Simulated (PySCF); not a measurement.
**C8H11ClSi: density, localisation and related maps**

The calculation's input:

```
{"job": {"kind": "nmr", "xc": "PBE0", "basis": "pcSseg-1"}, "charge": 0, "multiplicity": 1}
C     -4.224859     0.394892    -0.416341
C     -2.807018     0.292305    -0.153626
C     -1.628596     0.191741     0.068667
C     -0.236835     0.115479     0.302639
C      0.281545    -0.795766     1.132526
C      1.746661    -0.885284     1.404004
Si     2.695788    -0.837695    -0.251246
Cl     4.577144    -0.136744     0.043784
C      1.671323     0.370353    -1.309299
C      0.635331     1.096280    -0.436422
H     -4.497011    -0.249812    -1.252814
H     -4.486190     1.423731    -0.664851
H     -4.792605     0.088745     0.462431
H     -0.370305    -1.500072     1.629147
H      2.054881    -0.024780     2.007268
H      1.968397    -1.775238     1.990918
H      2.790885    -2.162932    -0.865211
H      2.298088     1.111013    -1.807548
H      1.142587    -0.172109    -2.094008
H      0.013614     1.744555    -1.057532
H      1.158255     1.728281     0.287770
```

Launched as:

```sh
OMP_NUM_THREADS=1 python probes_run.py task.json out
```

Geometry: GFN2-xTB.

Level of theory: PBE0/pcSseg-1, SCF density, gas phase, non-relativistic in PySCF.

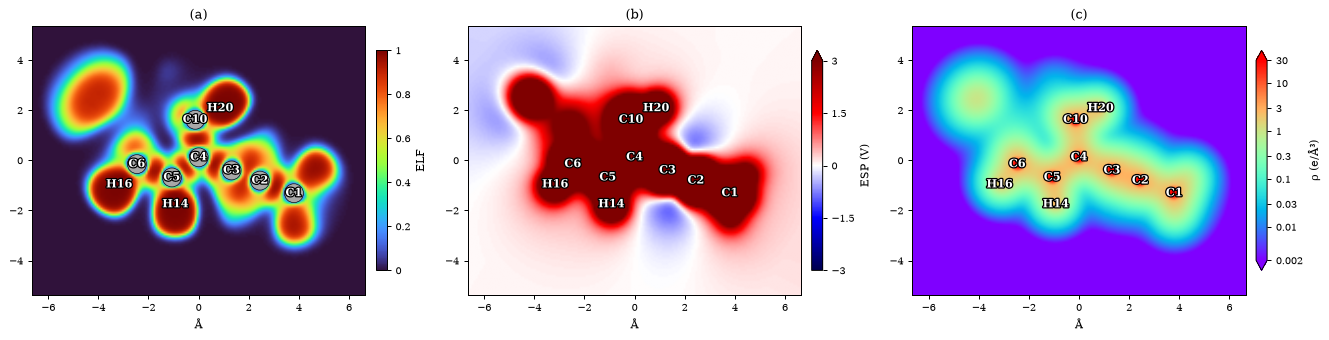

Figure 1. (a) ELF; (b) molecular electrostatic potential; (c) electron density on the plane of atoms C6, C5 and H14. Grey discs cover the atomic cores in the ELF map.

What do the fields say about this system?

Answer. Atoms in the plane: C and H.
C–C (1.20 Å): ρ at the midpoint is about 2.7 e/Å³; the ELF peaks at about 0.85 between the atoms; a short, multiple covalent bond.
C–H (1.08 Å): the density is about 2 e/Å³ at the midpoint; the ELF climbs to about 1 towards the hydrogen, as it does in any bond to H (an ordinary covalent bond to hydrogen).
C–C (1.34 Å): ρ at the midpoint is about 2.3 e/Å³; the ELF peaks at about 0.95 between the atoms: a multiple bond.
The ELF also peaks beside Cl8, away from the bonds: lone-pair regions.
In this plane, outside the dense part of the molecule, the potential is most negative (−0.9 V) near C2.

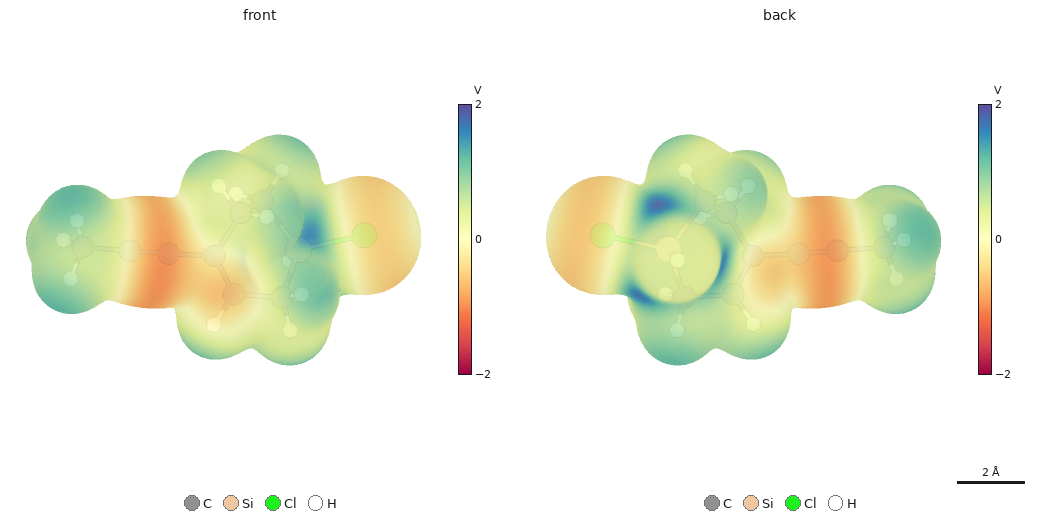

Figure 2. The electrostatic potential painted on the density surface at 0.004 e/bohr³, seen from the front and from behind; red is negative and blue positive.

Describe the electrostatic potential map.

Answer. The most negative region (about −1.0 V, or −23 kcal/mol for a unit charge) lies over C2 and C3, the most positive (about +1.6 V, or +37 kcal/mol for a unit charge) over Si7.

Cost: the PBE0/pcSseg-1 NMR shielding run behind this (21 atoms in its input) took 2.2 min of wall time on one thread of Intel Xeon at 2.7 GHz, with a peak memory of 1.1 GiB. The host was shared with other jobs.
